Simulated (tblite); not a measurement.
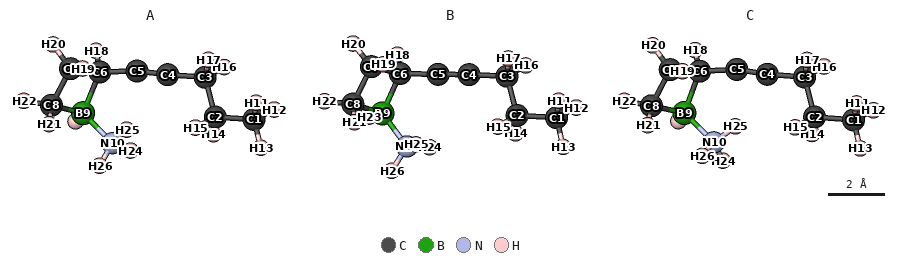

3 geometries from one relaxation of C₈H₁₆BN, in shuffled order. The picture is a ball-and-stick view, seen at a tilt.

Level of theory: GFN2-xTB geometry optimisation, gas phase (tblite 0.8.0). 

Put them in the order of the run, from the start to the converged end.

B, A, C. They are steps 0, 70, 138, at +50.6 kJ/mol, +1.61 kJ/mol relative to the last. The atom that moves furthest after the best rigid fit is H26 (1.24 Å). Largest moves by element: H 1.24 Å, N 0.33 Å, C 0.19 Å, B 0.12 Å. Some distances before and after: B9–N10 1.540 → 1.636 Å, C6–B9 1.609 → 1.660 Å, C5–C6 1.476 → 1.434 Å, N10–H24 1.050 → 1.013 Å. Bond angles that change, for instance: C4–C5–C6 179.2° → 168.8°, C8–B9–H23 113.2° → 122.1°, C6–B9–N10 115.4° → 106.9°. Groups turn about B9–N10 by about 60°. The energy falls by 50.6 kJ/mol in 138 geometry steps. Cost: 1.1 s on 1 thread of Arm Neoverse V2, with other jobs on the host.
